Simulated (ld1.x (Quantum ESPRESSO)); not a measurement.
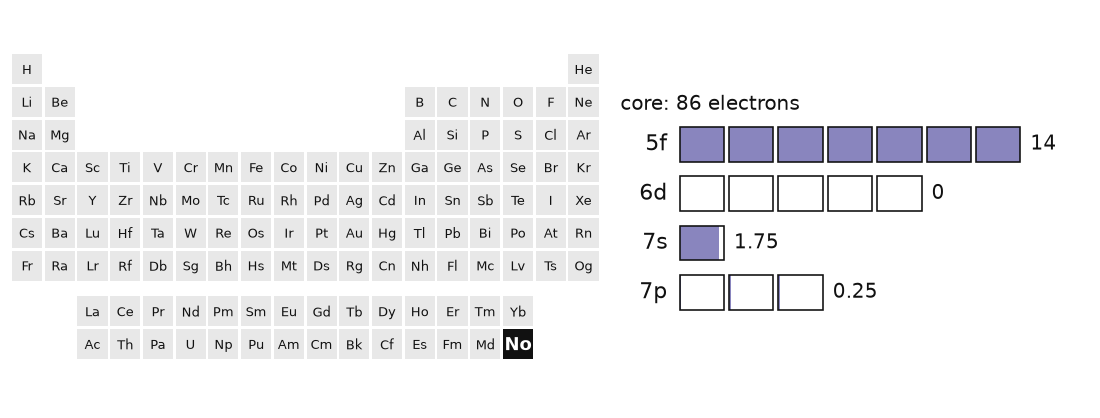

Left, the place of nobelium in the periodic table; right, the valence shells of the reference configuration: a box for each of the 2l + 1 orbitals, shaded by the share of the shell that is filled, with the electron count at the right.

## Pseudopotential generation, with input and output: No

Nobelium (No, Z = 102), core [Rn], reference valence 5f14 6d0 7s1.75 7p0.25, valence charge 16. Level asked for: ultrasoft potential, PBE, non-relativistic, made with ld1.x (Quantum ESPRESSO) 7.5.

The input:
```
 &input
   title='No', zed=102., rel=0, dft='PBE', iswitch=3,
   config='[Rn] 5f14 6d0 7s1.75 7p0.25',
   nld=4, rlderiv=4.50, eminld=-3.0, emaxld=5.0, deld=0.02
 /
 &inputp
   pseudotype=3, tm=.true., lloc=-1, rcloc=4.05,
   nlcc=.true., rcore=0.65,
   file_pseudopw='No.UPF', file_wfcaegen='ae.wfc', file_wfcncgen='nc.wfc', file_beta='beta', file_chi='chi', file_wfcusgen='us.wfc'
 /
8
7S  1  0   1.75   0.00  2.80  3.60  0.0
7S  1  0   0.00   2.55  2.80  3.60  0.0
7P  2  1   0.25   0.00  3.40  4.15  0.0
7P  2  1   0.00   3.35  3.40  4.15  0.0
6D  3  2   0.00   0.00  2.50  3.30  0.0
6D  3  2   0.00   0.50  2.50  3.30  0.0
5F  4  3  14.00   0.00  0.65  0.85  0.0
5F  4  3   0.00  -0.70  0.65  0.85  0.0
 &test
   configts(1)='5f14 6d0 7s1.75 7p0.25'
 /
```

Hardware: 1 CPU thread, shared host.

Command:
```bash
ld1.x < No.in > No.out
```

Output:
```
     Program LD1 v.7.5
     --------------------------- All-electron run ----------------------------

     No

     atomic number is102.00
     dft =PBE   lsd =0 sic =0 latt =0  beta=0.20 tr2=1.0E-14
     Exchange-correlation= PBE
                           (   1   4   3   4   0   0   0)
     mesh =1299 r(mesh) =  99.48702 a.u. xmin = -7.00 dx = 0.01250
     1 Ry =  13.60569312 eV

     n l     nl                  e(Ry)          e(Ha)          e(eV)
     1 0     1S 1( 2.00)     -9147.5592     -4573.7796   -124458.8831
     2 0     2S 1( 2.00)     -1619.3755      -809.6878    -22032.7266
     2 1     2P 1( 6.00)     -1572.2698      -786.1349    -21391.8209
     3 0     3S 1( 2.00)      -421.3192      -210.6596     -5732.3395
     3 1     3P 1( 6.00)      -397.7312      -198.8656     -5411.4090
     4 0     4S 1( 2.00)      -111.3587       -55.6794     -1515.1128
     4 1     4P 1( 6.00)      -100.0607       -50.0304     -1361.3956
     3 2     3D 1(10.00)      -353.6507      -176.8253     -4811.6623
     5 0     5S 1( 2.00)       -24.0492       -12.0246      -327.2062
     5 1     5P 1( 6.00)       -19.3881        -9.6940      -263.7882
     4 2     4D 1(10.00)       -78.8846       -39.4423     -1073.2792
     6 0     6S 1( 2.00)        -2.9931        -1.4965       -40.7232
     5 2     5D 1(10.00)       -11.0784        -5.5392      -150.7299
     4 3     4F 1(14.00)       -49.2135       -24.6067      -669.5836
     6 1     6P 1( 6.00)        -1.7531        -0.8766       -23.8523
     5 3     5F 1(14.00)        -1.1821        -0.5910       -16.0832
     6 2     6D 1( 0.00)        -0.1689        -0.0845        -2.2987
     7 0     7S 1( 1.75)        -0.2599        -0.1299        -3.5361
     7 1     7P 1( 0.25)        -0.1082        -0.0541        -1.4718

     final scf error:  3.2E-15 reached in  43 iterations

     Etot =  -65589.145715 Ry,  -32794.572857 Ha, -892385.788795 eV

     Ekin =   65577.167617 Ry,   32788.583809 Ha,  892222.818473 eV
     Encl = -155702.734996 Ry,  -77851.367498 Ha,-2118443.630763 eV
     Eh   =   25570.148204 Ry,   12785.074102 Ha,  347899.589568 eV
     Exc  =   -1033.726540 Ry,    -516.863270 Ha,  -14064.566073 eV

     normalization and overlap integrals

     s(1S/1S) =  1.000000  <r> =   0.0148  <r2> =    0.0003  r(max) =   0.0098
     s(2S/2S) =  1.000000  <r> =   0.0618  <r2> =    0.0045  r(max) =   0.0530
     s(2P/2P) =  1.000000  <r> =   0.0520  <r2> =    0.0033  r(max) =   0.0413
     s(3S/3S) =  1.000000  <r> =   0.1525  <r2> =    0.0265  r(max) =   0.1423
     s(3P/3P) =  1.000000  <r> =   0.1443  <r2> =    0.0240  r(max) =   0.1337
     s(4S/4S) =  1.000000  <r> =   0.3196  <r2> =    0.1147  r(max) =   0.3050
     s(4P/4P) =  1.000000  <r> =   0.3173  <r2> =    0.1139  r(max) =   0.3012
     s(3D/3D) =  1.000000  <r> =   0.1245  <r2> =    0.0180  r(max) =   0.1028
     s(5S/5S) =  1.000000  <r> =   0.6426  <r2> =    0.4610  r(max) =   0.6142
     s(5P/5P) =  1.000000  <r> =   0.6641  <r2> =    0.4946  r(max) =   0.6297
     s(4D/4D) =  1.000000  <r> =   0.3100  <r2> =    0.1101  r(max) =   0.2901
     s(6S/6S) =  1.000000  <r> =   1.4859  <r2> =    2.4715  r(max) =   1.3331
     s(5D/5D) =  1.000000  <r> =   0.7213  <r2> =    0.5903  r(max) =   0.6620
     s(4F/4F) =  1.000000  <r> =   0.2905  <r2> =    0.0975  r(max) =   0.2405
     s(6P/6P) =  1.000000  <r> =   1.6897  <r2> =    3.2291  r(max) =   1.4550
     s(5F/5F) =  1.000000  <r> =   0.9712  <r2> =    1.1435  r(max) =   0.7596
     s(6D/6D) =  1.000000  <r> =   3.1762  <r2> =   12.5704  r(max) =   2.1171
     s(7S/7S) =  1.000000  <r> =   4.5431  <r2> =   23.3579  r(max) =   3.9061
     s(7P/7P) =  1.000000  <r> =   6.0098  <r2> =   41.3238  r(max) =   5.0155

     ------------------------ End of All-electron run ------------------------

     --------------------- Generating US pseudopotential ---------------------

      Generating local potential from pseudized AE potential:
      Matching radius rcloc =   4.0500

      Local pseudo, rcloc= 4.055 Estimated cut-off energy=     3.82 Ry

      Computing core charge for nlcc:

       r > 0.65 : true rho core
       r < 0.65 : rho core = a sin(br)/r    a=  84.67  b=   3.53

      Integrated core pseudo-charge :  33.44

      Wfc   7S  rcut= 2.787  Using Troullier-Martins method
      Wfc-us  7S rcutus= 3.579  Estimated cut-off energy=     9.52 Ry

      Wfc   7S  rcut= 2.787  Using Troullier-Martins method
      Wfc-us  7S rcutus= 3.579  Estimated cut-off energy=     8.17 Ry

      Wfc   7P  rcut= 3.404  Using Troullier-Martins method
      Wfc-us  7P rcutus= 4.158  Estimated cut-off energy=     4.14 Ry

      Wfc   7P  rcut= 3.404  Using Troullier-Martins method
      Wfc-us  7P rcutus= 4.158  Estimated cut-off energy=     5.08 Ry

      Wfc   6D  rcut= 2.522  Using Troullier-Martins method
      Wfc-us  6D rcutus= 3.320  Estimated cut-off energy=    10.38 Ry

      Wfc   6D  rcut= 2.522  Using Troullier-Martins method
      Wfc-us  6D rcutus= 3.320  Estimated cut-off energy=    16.82 Ry

      Wfc   5F  rcut= 0.654  Using Troullier-Martins method
      Wfc-us  5F rcutus= 0.839  Estimated cut-off energy=   218.47 Ry

      Wfc   5F  rcut= 0.654  Using Troullier-Martins method
      Wfc-us  5F rcutus= 0.839  Estimated cut-off energy=   219.48 Ry

       Warning: n=1, l=0 expected 0 nodes, found 1
       Setting wfc to zero for this iteration
       (This warning will only be printed once per wavefunction)

       Zero norm: self consistency problem; state:  3 (l=  0, j=0.0)

     ------------------- End of pseudopotential generation -------------------

     --------------------------- All-electron run ----------------------------

     No

     atomic number is102.00
     dft =PBE   lsd =0 sic =0 latt =0  beta=0.20 tr2=1.0E-14
     Exchange-correlation= PBE
                           (   1   4   3   4   0   0   0)
     mesh =1299 r(mesh) =  99.48702 a.u. xmin = -7.00 dx = 0.01250
     1 Ry =  13.60569312 eV

     n l     nl                  e(Ry)          e(Ha)          e(eV)
     1 0     1S 1( 2.00)     -9147.5592     -4573.7796   -124458.8831
     2 0     2S 1( 2.00)     -1619.3755      -809.6878    -22032.7266
     2 1     2P 1( 6.00)     -1572.2698      -786.1349    -21391.8209
     3 0     3S 1( 2.00)      -421.3192      -210.6596     -5732.3395
     3 1     3P 1( 6.00)      -397.7312      -198.8656     -5411.4090
     4 0     4S 1( 2.00)      -111.3587       -55.6794     -1515.1128
     4 1     4P 1( 6.00)      -100.0607       -50.0304     -1361.3956
     3 2     3D 1(10.00)      -353.6507      -176.8253     -4811.6623
     5 0     5S 1( 2.00)       -24.0492       -12.0246      -327.2062
     5 1     5P 1( 6.00)       -19.3881        -9.6940      -263.7882
     4 2     4D 1(10.00)       -78.8846       -39.4423     -1073.2792
     6 0     6S 1( 2.00)        -2.9931        -1.4965       -40.7232
     5 2     5D 1(10.00)       -11.0784        -5.5392      -150.7299
     4 3     4F 1(14.00)       -49.2135       -24.6067      -669.5836
     6 1     6P 1( 6.00)        -1.7531        -0.8766       -23.8523
     5 3     5F 1(14.00)        -1.1821        -0.5910       -16.0832
     6 2     6D 1( 0.00)        -0.1689        -0.0845        -2.2987
     7 0     7S 1( 1.75)        -0.2599        -0.1299        -3.5361
     7 1     7P 1( 0.25)        -0.1082        -0.0541        -1.4718

     final scf error:  3.2E-15 reached in  43 iterations

     Etot =  -65589.145715 Ry,  -32794.572857 Ha, -892385.788795 eV

     Ekin =   65577.167617 Ry,   32788.583809 Ha,  892222.818473 eV
     Encl = -155702.734996 Ry,  -77851.367498 Ha,-2118443.630763 eV
     Eh   =   25570.148204 Ry,   12785.074102 Ha,  347899.589568 eV
     Exc  =   -1033.726540 Ry,    -516.863270 Ha,  -14064.566073 eV

     normalization and overlap integrals

     s(1S/1S) =  1.000000  <r> =   0.0148  <r2> =    0.0003  r(max) =   0.0098
     s(2S/2S) =  1.000000  <r> =   0.0618  <r2> =    0.0045  r(max) =   0.0530
     s(2P/2P) =  1.000000  <r> =   0.0520  <r2> =    0.0033  r(max) =   0.0413
     s(3S/3S) =  1.000000  <r> =   0.1525  <r2> =    0.0265  r(max) =   0.1423
     s(3P/3P) =  1.000000  <r> =   0.1443  <r2> =    0.0240  r(max) =   0.1337
     s(4S/4S) =  1.000000  <r> =   0.3196  <r2> =    0.1147  r(max) =   0.3050
     s(4P/4P) =  1.000000  <r> =   0.3173  <r2> =    0.1139  r(max) =   0.3012
     s(3D/3D) =  1.000000  <r> =   0.1245  <r2> =    0.0180  r(max) =   0.1028
     s(5S/5S) =  1.000000  <r> =   0.6426  <r2> =    0.4610  r(max) =   0.6142
     s(5P/5P) =  1.000000  <r> =   0.6641  <r2> =    0.4946  r(max) =   0.6297
     s(4D/4D) =  1.000000  <r> =   0.3100  <r2> =    0.1101  r(max) =   0.2901
     s(6S/6S) =  1.000000  <r> =   1.4859  <r2> =    2.4715  r(max) =   1.3331
     s(5D/5D) =  1.000000  <r> =   0.7213  <r2> =    0.5903  r(max) =   0.6620
     s(4F/4F) =  1.000000  <r> =   0.2905  <r2> =    0.0975  r(max) =   0.2405
     s(6P/6P) =  1.000000  <r> =   1.6897  <r2> =    3.2291  r(max) =   1.4550
     s(5F/5F) =  1.000000  <r> =   0.9712  <r2> =    1.1435  r(max) =   0.7596
     s(6D/6D) =  1.000000  <r> =   3.1762  <r2> =   12.5704  r(max) =   2.1171
     s(7S/7S) =  1.000000  <r> =   4.5431  <r2> =   23.3579  r(max) =   3.9061
     s(7P/7P) =  1.000000  <r> =   6.0098  <r2> =   41.3238  r(max) =   5.0155

     ------------------------ End of All-electron run ------------------------

     Computing logarithmic derivative in   4.51000
       Zero norm: self consistency problem; state:  3 (l=  0, j=0.0)

       Warning: n=2, l=1 expected 0 nodes, found 1
       Setting wfc to zero for this iteration
       (This warning will only be printed once per wavefunction)

       Zero norm: self consistency problem; state:  4 (l=  1, j=0.0)

       Warning: n=4, l=3 expected 0 nodes, found 1
       Setting wfc to zero for this iteration
       (This warning will only be printed once per wavefunction)

       Zero norm: self consistency problem; state:  1 (l=  3, j=0.0)
       Zero norm: self consistency problem; state:  3 (l=  0, j=0.0)
       Zero norm: self consistency problem; state:  4 (l=  1, j=0.0)
       Zero norm: self consistency problem; state:  1 (l=  3, j=0.0)
       Zero norm: self consistency problem; state:  3 (l=  0, j=0.0)
       Zero norm: self consistency problem; state:  4 (l=  1, j=0.0)
       Zero norm: self consistency problem; state:  1 (l=  3, j=0.0)
       Zero norm: self consistency problem; state:  3 (l=  0, j=0.0)
       Zero norm: self consistency problem; state:  4 (l=  1, j=0.0)

 %%%%%%%%%%%%%%%%%%%%%%%%%%%%%%%%%%%%%%%%%%%%%%%%%%%%%%%%%%%%%%%%%%%%%%%%%%%%%%
     Error in routine run_pseudo (1):
     Errors in PS-KS equation
 %%%%%%%%%%%%%%%%%%%%%%%%%%%%%%%%%%%%%%%%%%%%%%%%%%%%%%%%%%%%%%%%%%%%%%%%%%%%%%

     stopping ...
```

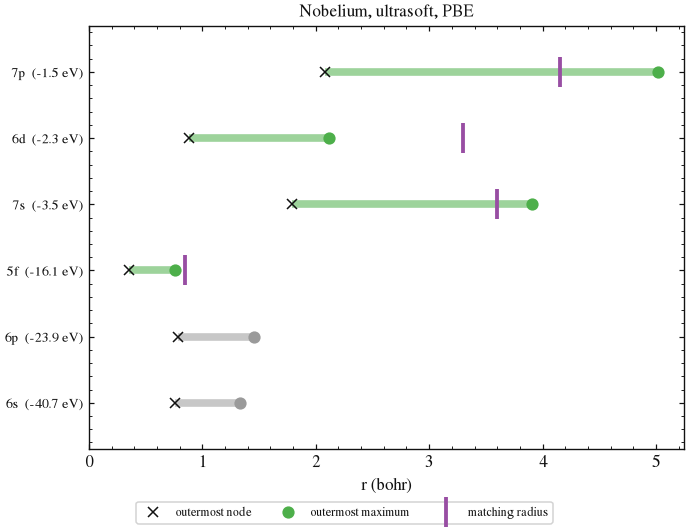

Outer shells of the all-electron reference atom: each bar runs from the outermost node (or the nucleus) to the outermost maximum of u(r); the tick is the radius chosen for the pseudo-wave. Shells without a tick have no pseudo-wave of their own. Levels, nodes and maxima are from ld1.x, non-relativistic.

- Radii against the shells: 5f: 0.85 bohr, outside the maximum; 7s: 3.60 bohr, between node and maximum; 6d: 3.30 bohr, outside the maximum; 7p: 4.15 bohr, between node and maximum.

Outcome:

| quantity | value |
| --- | --- |
| outcome | ended with an error |
| wall time | 0.57 s |

Diagnosis:

The generator stopped with the message “run_pseudo: Errors in PS-KS equation”. In words: the pseudo-atom solver did not find the valence states with the expected number of nodes, which is the usual sign of a ghost state.
